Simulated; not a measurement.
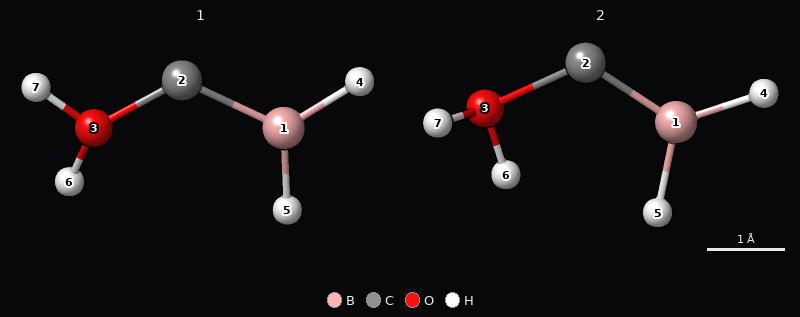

Two geometries of CH$_{4}$BO (multiplicity 2), drawn at one scale. One is the start of a relaxation, the other its converged end. A ball-and-stick model, seen at a tilt.

Method: UKS PBE-D4/def2-SVP. Settings: force threshold 0.03 eV/Å; at most 250 steps.

Q: Which of the two is the end point?

A: Structure 2 is the relaxed one. After 10 geometry steps the energy has fallen by 79.0 kJ/mol. The largest force component goes from 4.2 to 0.016 eV/Å. H7 moves most after the best rigid fit: 0.51 Å. Largest moves by element: H 0.51 Å, O 0.38 Å, C 0.24 Å, B 0.12 Å. Near-neighbour distances that change, for instance: C2–O3 1.339 → 1.566 Å, B1–H5 1.195 → 1.244 Å, B1–C2 1.504 → 1.468 Å, O3–H6 0.970 → 0.994 Å. Bond angles that change, for instance: C2–O3–H6 138.4° → 105.2°, B1–C2–O3 121.4° → 111.7°, C2–B1–H4 118.3° → 124.7°.

The run behind this (7 atoms in its input) took 17 s (wall time) on 2 threads of Intel Xeon Platinum 8175M. Command: `dft run in.yaml --threads 2 --pin off --events-out ev --progress --plain --max-ram 4352MiB`. The host was shared, so the time is rough. The program was a development build.
